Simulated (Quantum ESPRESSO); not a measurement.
# Band extrema and thermoelectric coefficients of KCuCl2 (invented, CuAu-ordered zincblende type), part 2 of 7

How do electrons and holes move in KCuCl2 (invented, CuAu-ordered zincblende type)? Find the band edges, their curvature and the transport coefficients against doping.

Quantum ESPRESSO 7.5; DFT PBEsol, scalar-relativistic, plane waves, GBRV ultrasoft pseudopotentials.

So far, gap on the ground-state mesh (eV): step 2 (a first look on a coarse mesh) 1.15.

## Step 3: Relaxation

Band edges move by tens of meV for each per cent of volume, so cell and ions are relaxed before anything is read from the bands.

relax.in reads:

```
&control
   calculation = 'vc-relax'
   prefix = 'x'
   outdir = './tmp'
   pseudo_dir = './pseudo'
   tprnfor = .true.
   tstress = .true.
   forc_conv_thr = 2.0d-05
   etot_conv_thr = 1.0d-07
   nstep = 40
/
&system
   ibrav = 0
   nat = 4
   ntyp = 3
   ecutwfc = 45.0
   ecutrho = 270.0
   occupations = 'fixed'
   nbnd = 23
/
&electrons
   conv_thr = 1.0d-11
   mixing_beta = 0.7
   electron_maxstep = 100
/
&ions
/
&cell
   press_conv_thr = 0.1
/
ATOMIC_SPECIES
 K      39.0983  K.upf
 Cu     63.5460  Cu.upf
 Cl     35.4500  Cl.upf
CELL_PARAMETERS angstrom
     4.429660000    0.000000000    0.000000000
     0.000000000    4.429660000    0.000000000
     0.000000000    0.000000000    6.264480000
ATOMIC_POSITIONS crystal
 K      0.000000000   0.000000000   0.000000000
 Cu     0.500000000   0.500000000   0.500000000
 Cl     0.000000000   0.500000000   0.250000000
 Cl     0.500000000   0.000000000   0.750000000
K_POINTS automatic
 6 6 4 0 0 0
```

On the command line:

```bash
$ OMP_NUM_THREADS=1 mpirun -n 4 pw.x -nk 4 -in relax.in > relax.out
```

What it wrote:

```text
[banner, memory and clock lines left out]
Program PWSCF v.7.5

     Message from routine setup:
     using ibrav=0 with symmetry is DISCOURAGED, use correct ibrav instead

     G-vector sticks info

     bravais-lattice index     =            0
     lattice parameter (alat)  =       8.3708  a.u.
     unit-cell volume          =     829.5115 (a.u.)^3
     number of atoms/cell      =            4
     number of atomic types    =            3
     number of electrons       =        42.00
     number of Kohn-Sham states=           23
     kinetic-energy cutoff     =      45.0000  Ry
     charge density cutoff     =     270.0000  Ry
     scf convergence threshold =      1.0E-11
     mixing beta               =       0.7000
     number of iterations used =            8  plain     mixing
     energy convergence thresh.=      1.0E-07
     force convergence thresh. =      2.0E-05
     press convergence thresh. =      1.0E-01
     Exchange-correlation= SLA  PW   PSX  PSC
                           (   1   4  10   8   0   0   0)
     nstep                     =           40

     celldm(1)=   8.370844  celldm(2)=   0.000000  celldm(3)=   0.000000
     celldm(4)=   0.000000  celldm(5)=   0.000000  celldm(6)=   0.000000

     crystal axes: (cart. coord. in units of alat)
               a(1) = (   1.000000   0.000000   0.000000 )
               a(2) = (   0.000000   1.000000   0.000000 )
               a(3) = (   0.000000   0.000000   1.414212 )

     reciprocal axes: (cart. coord. in units 2 pi/alat)
               b(1) = (  1.000000  0.000000  0.000000 )
               b(2) = (  0.000000  1.000000  0.000000 )
               b(3) = (  0.000000  0.000000  0.707107 )

     PseudoPot. # 1 for K  read from file:
     ./pseudo/K.upf
     Pseudo is Ultrasoft + core correction, Zval =  9.0
     Using radial grid of  841 points,  6 beta functions with:
                l(1) =   0
                l(2) =   0
                l(3) =   1
                l(4) =   1
                l(5) =   2
                l(6) =   2
     Q(r) pseudized with  6 coefficients,  rinner =    1.500   1.500   1.500
                                                       1.500   1.500

     PseudoPot. # 2 for Cu read from file:
     ./pseudo/Cu.upf
     Pseudo is Ultrasoft + core correction, Zval = 19.0
     Using radial grid of  867 points,  6 beta functions with:
                l(1) =   0
                l(2) =   0
                l(3) =   1
                l(4) =   1
                l(5) =   2
                l(6) =   2
     Q(r) pseudized with  8 coefficients,  rinner =    1.150   1.150   1.150
                                                       1.150   1.150

     PseudoPot. # 3 for Cl read from file:
     ./pseudo/Cl.upf
     Pseudo is Ultrasoft + core correction, Zval =  7.0
     Using radial grid of  909 points,  6 beta functions with:
                l(1) =   0
                l(2) =   0
                l(3) =   1
                l(4) =   1
[...]
Q(r) pseudized with  8 coefficients,  rinner =    1.300   1.300   1.300
                                                       1.300   1.300

     atomic species   valence    mass     pseudopotential
     K                 9.00    39.09830     K ( 1.00)
     Cu               19.00    63.54600     Cu( 1.00)
     Cl                7.00    35.45000     Cl( 1.00)

      8 Sym. Ops. (no inversion) found

   Cartesian axes

     site n.     atom                  positions (alat units)
         1        K      tau(   1) = (   0.0000000   0.0000000   0.0000000  )
         2        Cu     tau(   2) = (   0.5000000   0.5000000   0.7071062  )
         3        Cl     tau(   3) = (   0.0000000   0.5000000   0.3535531  )
         4        Cl     tau(   4) = (   0.5000000   0.0000000   1.0606593  )

     number of k points=    30
                       cart. coord. in units 2pi/alat
        k(    1) = (   0.0000000   0.0000000   0.0000000), wk =   0.0138889
        k(    2) = (   0.0000000   0.0000000   0.1767768), wk =   0.0277778
        k(    3) = (   0.0000000   0.0000000  -0.3535537), wk =   0.0138889
        k(    4) = (   0.0000000   0.1666667   0.0000000), wk =   0.0555556
        k(    5) = (   0.0000000   0.1666667   0.1767768), wk =   0.1111111
        k(    6) = (   0.0000000   0.1666667  -0.3535537), wk =   0.0555556
        k(    7) = (   0.0000000   0.3333333   0.0000000), wk =   0.0555556
        k(    8) = (   0.0000000   0.3333333   0.1767768), wk =   0.1111111
        k(    9) = (   0.0000000   0.3333333  -0.3535537), wk =   0.0555556
        k(   10) = (   0.0000000  -0.5000000   0.0000000), wk =   0.0277778
        k(   11) = (   0.0000000  -0.5000000   0.1767768), wk =   0.0555556
        k(   12) = (   0.0000000  -0.5000000  -0.3535537), wk =   0.0277778
        k(   13) = (   0.1666667   0.1666667   0.0000000), wk =   0.0555556
        k(   14) = (   0.1666667   0.1666667   0.1767768), wk =   0.1111111
        k(   15) = (   0.1666667   0.1666667  -0.3535537), wk =   0.0555556
        k(   16) = (   0.1666667   0.3333333   0.0000000), wk =   0.1111111
[...]
Dense  grid:    62045 G-vectors     FFT dimensions: (  45,  45,  64)

     Smooth grid:    33807 G-vectors     FFT dimensions: (  36,  36,  54)

     Initial potential from superposition of free atoms

     starting charge      40.4963, renormalised to      42.0000

     negative rho (up, down):  3.096E-02 0.000E+00
     Starting wfcs are   29 randomized atomic wfcs

     per-process dynamical memory:    62.5 Mb

     Self-consistent Calculation

     iteration #  1     ecut=    45.00 Ry     beta= 0.70
     Davidson diagonalization with overlap
     ethr =  1.00E-02,  avg # of iterations =  3.0

     Threshold (ethr) on eigenvalues was too large:
     Diagonalizing with lowered threshold

     Davidson diagonalization with overlap
     ethr =  5.57E-04,  avg # of iterations =  4.1

     negative rho (up, down):  2.958E-02 0.000E+00

     total energy              =    -526.80947405 Ry
     estimated scf accuracy    <       0.47205676 Ry

     iteration #  2     ecut=    45.00 Ry     beta= 0.70
     Davidson diagonalization with overlap
     ethr =  1.12E-03,  avg # of iterations =  4.0

     negative rho (up, down):  2.935E-02 0.000E+00

     total energy              =    -526.85386699 Ry
     estimated scf accuracy    <       1.14346783 Ry

     iteration #  3     ecut=    45.00 Ry     beta= 0.70
     Davidson diagonalization with overlap
     ethr =  1.12E-03,  avg # of iterations =  4.0

     negative rho (up, down):  2.913E-02 0.000E+00

     total energy              =    -527.05135102 Ry
[...]
Initial potential from superposition of free atoms

     starting charge      40.4963, renormalised to      42.0000

[...]
Starting wfcs are   29 randomized atomic wfcs

     per-process dynamical memory:    58.5 Mb

     Self-consistent Calculation

[...]
c_bands:  1 eigenvalues not converged
     c_bands:  1 eigenvalues not converged
     c_bands:  1 eigenvalues not converged
[...]
total energy              =    -527.14892039 Ry
[...]
iteration # 19     ecut=    45.00 Ry     beta= 0.70
     Davidson diagonalization with overlap
     ethr =  1.00E-13,  avg # of iterations =  1.0

[...]
total energy              =    -527.14892039 Ry
     estimated scf accuracy    <          3.1E-13 Ry

     iteration # 20     ecut=    45.00 Ry     beta= 0.70
     Davidson diagonalization with overlap
     ethr =  1.00E-13,  avg # of iterations =  1.1

[...]
total energy              =    -527.14892039 Ry
     estimated scf accuracy    <          4.2E-13 Ry

     iteration # 21     ecut=    45.00 Ry     beta= 0.70
     Davidson diagonalization with overlap
     ethr =  1.00E-13,  avg # of iterations =  1.0

     negative rho (up, down):  2.892E-02 0.000E+00

     total energy              =    -527.14892039 Ry
     estimated scf accuracy    <          2.0E-13 Ry

     iteration # 22     ecut=    45.00 Ry     beta= 0.70
     Davidson diagonalization with overlap
     ethr =  1.00E-13,  avg # of iterations =  1.0

     negative rho (up, down):  2.892E-02 0.000E+00

     total energy              =    -527.14892039 Ry
     estimated scf accuracy    <          1.2E-12 Ry

     iteration # 23     ecut=    45.00 Ry     beta= 0.70
     Davidson diagonalization with overlap
     ethr =  1.00E-13,  avg # of iterations =  1.0

     negative rho (up, down):  2.892E-02 0.000E+00

     total energy              =    -527.14892039 Ry
     estimated scf accuracy    <          2.0E-12 Ry

     iteration # 24     ecut=    45.00 Ry     beta= 0.70
     Davidson diagonalization with overlap
     ethr =  1.00E-13,  avg # of iterations =  1.0

     negative rho (up, down):  2.892E-02 0.000E+00

     total energy              =    -527.14892039 Ry
     estimated scf accuracy    <          7.9E-13 Ry

     iteration # 25     ecut=    45.00 Ry     beta= 0.70
     Davidson diagonalization with overlap
     ethr =  1.00E-13,  avg # of iterations =  1.0

     negative rho (up, down):  2.892E-02 0.000E+00

     total energy              =    -527.14892039 Ry
     estimated scf accuracy    <          5.1E-13 Ry

     iteration # 26     ecut=    45.00 Ry     beta= 0.70
     Davidson diagonalization with overlap
     ethr =  1.00E-13,  avg # of iterations =  1.0

     negative rho (up, down):  2.892E-02 0.000E+00

     End of self-consistent calculation

          k = 0.0000 0.0000 0.0000 (  3725 PWs)   bands (ev):

[...]
k = 0.0000 0.0000 0.1783 (  3729 PWs)   bands (ev):

[...]
k = 0.0000 0.0000-0.3567 (  3754 PWs)   bands (ev):

[...]
k =-0.0000 0.1768 0.0000 (  3731 PWs)   bands (ev):

[...]
k =-0.0000 0.1768 0.1783 (  3727 PWs)   bands (ev):

[...]
k =-0.0000 0.1768-0.3567 (  3734 PWs)   bands (ev):

[...]
k =-0.0000 0.3537 0.0000 (  3723 PWs)   bands (ev):

[...]
k =-0.0000 0.3537 0.1783 (  3738 PWs)   bands (ev):

[...]
k =-0.0000 0.3537-0.3567 (  3746 PWs)   bands (ev):

[...]
k = 0.0000-0.5305 0.0000 (  3716 PWs)   bands (ev):

[...]
k = 0.0000-0.5305 0.1783 (  3732 PWs)   bands (ev):

[...]
k = 0.0000-0.5305-0.3567 (  3736 PWs)   bands (ev):

[...]
k = 0.1768 0.1768 0.0000 (  3730 PWs)   bands (ev):

[...]
k = 0.1768 0.1768 0.1783 (  3730 PWs)   bands (ev):

[...]
k = 0.1768 0.1768-0.3567 (  3732 PWs)   bands (ev):

[...]
k = 0.1768 0.3537 0.0000 (  3736 PWs)   bands (ev):

[...]
k = 0.1768 0.3537 0.1783 (  3730 PWs)   bands (ev):

[...]
k = 0.1768 0.3537-0.3567 (  3716 PWs)   bands (ev):

[...]
k = 0.1768-0.5305 0.0000 (  3730 PWs)   bands (ev):

[...]
k = 0.1768-0.5305 0.1783 (  3720 PWs)   bands (ev):

[...]
k = 0.1768-0.5305-0.3567 (  3720 PWs)   bands (ev):

[...]
k = 0.3537 0.3537 0.0000 (  3728 PWs)   bands (ev):

[...]
k = 0.3537 0.3537 0.1783 (  3708 PWs)   bands (ev):

[...]
3.2541   3.3696   3.3779   3.7766   3.9996   8.1878   9.1330

          k = 0.3537 0.3537-0.3567 (  3706 PWs)   bands (ev):

[...]
3.2624   3.3714   3.3768   3.7982   3.9729   8.5021   8.9481

          k = 0.3537-0.5305 0.0000 (  3712 PWs)   bands (ev):

[...]
3.2091   3.2490   3.3416   3.7677   3.9437   8.3247   8.6816

          k = 0.3537-0.5305 0.1783 (  3708 PWs)   bands (ev):

[...]
3.2179   3.2492   3.3404   3.7927   3.9041   8.4379   8.8884

          k = 0.3537-0.5305-0.3567 (  3696 PWs)   bands (ev):

  -106.0166 -63.6668 -63.5843 -63.5843 -25.6396 -11.0763 -11.0572  -9.2560
    -9.2215  -9.1311  -1.3581  -0.1901   0.0493   0.6144   0.6730   1.3158
     3.2276   3.2493   3.3390   3.8164   3.8647   8.6325   9.0599

          k =-0.5305-0.5305 0.0000 (  3712 PWs)   bands (ev):

  -106.0166 -63.6669 -63.5843 -63.5843 -25.6377 -11.0545 -11.0545  -9.2050
    -9.2050  -9.1970  -1.5255  -0.1831  -0.1117   0.6732   0.6732   1.5466
     3.1808   3.2086   3.2086   3.8018   3.8334   8.3216   8.6949

          k =-0.5305-0.5305 0.1783 (  3704 PWs)   bands (ev):

  -106.0166 -63.6669 -63.5843 -63.5843 -25.6376 -11.0519 -11.0519  -9.2099
    -9.2099  -9.1994  -1.4974  -0.1520  -0.0793   0.6832   0.6832   1.4017
     3.1929   3.2070   3.2070   3.7779   3.8298   8.5463   8.7843

          k =-0.5305-0.5305-0.3567 (  3680 PWs)   bands (ev):

  -106.0166 -63.6668 -63.5843 -63.5843 -25.6376 -11.0492 -11.0492  -9.2148
    -9.2148  -9.2016  -1.4677  -0.1940   0.0467   0.6932   0.6932   1.2365
     3.2054   3.2054   3.2069   3.7232   3.8559   8.8007   8.8837

     highest occupied, lowest unoccupied level (ev):     4.3209    5.6541

!    total energy              =    -527.14892039 Ry
     estimated scf accuracy    <          6.3E-14 Ry

     The total energy is the sum of the following terms:
     one-electron contribution =    -505.71914778 Ry
     hartree contribution      =     265.53670359 Ry
     xc contribution           =     -66.22080068 Ry
     ewald contribution        =    -220.74567552 Ry

     convergence has been achieved in  26 iterations

     negative rho (up, down):  2.892E-02 0.000E+00

     Forces acting on atoms (cartesian axes, Ry/au):

     atom    1 type  1   force =     0.00000000    0.00000000    0.00000000
     atom    2 type  2   force =     0.00000000    0.00000000    0.00000000
     atom    3 type  3   force =     0.00000000    0.00000000   -0.00000760
     atom    4 type  3   force =     0.00000000    0.00000000    0.00000760

     Total force =     0.000011     Total SCF correction =     0.000000

     Computing stress (Cartesian axis) and pressure

     negative rho (up, down):  2.892E-02 0.000E+00
          total   stress  (Ry/bohr**3)                   (kbar)     P=       -0.32
  -0.00000292   0.00000000   0.00000000           -0.43        0.00        0.00
   0.00000000  -0.00000292   0.00000000            0.00       -0.43        0.00
   0.00000000   0.00000000  -0.00000059            0.00        0.00       -0.09

     XML data file, charge density, pseudopotentials, collected wavefunctions
```

Elapsed: 8.8 min, on 4 MPI ranks of Arm Neoverse V2, shared host; peak memory 0.15 GiB; 35 min of CPU time.

The steps of the relaxation (22 of 23):

```tsv
step	energy less that of the first step (eV)	largest force (eV/Å)	volume (Å³)
1	0.0000	1.9671	122.92
2	-0.1568	1.8451	122.47
3	-0.3761	1.6632	121.57
4	-0.6703	1.3832	119.80
5	-1.0209	0.9119	116.61
6	-1.2705	0.0347	111.18
7	-1.2732	0.0616	110.36
8	-1.2741	0.0564	110.08
9	-1.2754	0.0444	109.68
10	-1.2767	0.0259	109.11
11	-1.2774	0.0004	108.31
13	-1.2775	0.0001	108.33
14	-1.2775	0.0000	108.34
15	-1.2777	0.0001	108.34
16	-1.2779	0.0000	108.34
17	-1.2782	0.0001	108.34
18	-1.2785	0.0002	108.33
19	-1.2790	0.0006	108.31
20	-1.2794	0.0011	108.27
21	-1.2795	0.0005	108.24
22	-1.2795	0.0001	108.24
23	-1.2612	0.0002	108.24
```

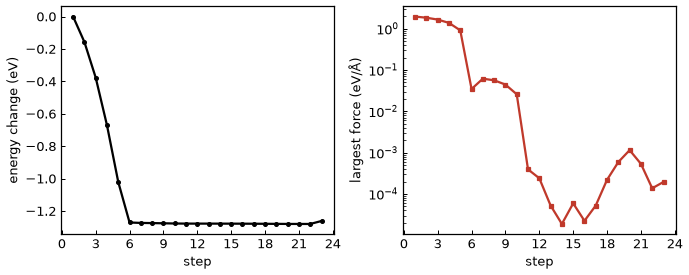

Energy and largest force along the relaxation.

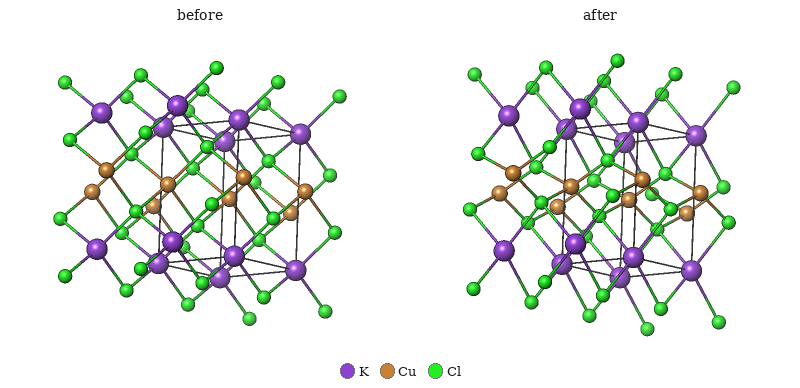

The structure before and after the relaxation, drawn at the same scale.

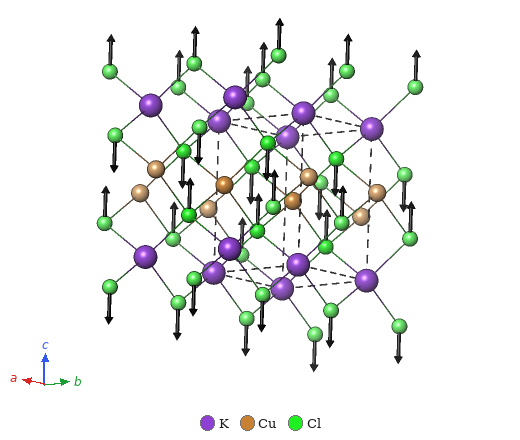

Displacements in the relaxation, exaggerated, measured against the changing cell; the longest in the cell stands for 0.51 Å. 2×1×1 cells are drawn. Some periodic images of atoms are drawn too.

```tsv
conventional cell, symmetrised	before	after	change
a (Å)	4.430	4.175	-5.7 %
b (Å)	4.430	4.175	-5.7 %
c (Å)	6.264	6.209	-0.9 %
volume (Å³/atom)	30.73	27.06	-11.9 %
```

The atoms that moved most (Å, as changes of fractional coordinates times the final cell):

```tsv
atom	dx	dy	dz	length
Cl3	0.000	0.000	0.507	0.507
Cl4	0.000	0.000	-0.507	0.507
```

This step gave:

* free energy: -7172.2264 eV
* energy per atom: -1793.0566 eV
* volume per atom: 27.06 Å³
* pressure: -0.03167 GPa
* gap on the ground-state mesh: 1.333 eV

The relaxation ends with a largest force of 2.0e-4 eV/Å.

(Continued in part 3 of 7.)

[Launcher and loader lines and one remark on files are left out of these logs.]

[Logs are printed without paths, hosts, clocks, repeated set-up lines and the standing remarks that a program may print on its own settings, such as how far it seeks lower states.]

[Hosts, paths, dates, database ids (printed as entryN), source tags and the programs' standing remarks are cut or masked in the printed files.]
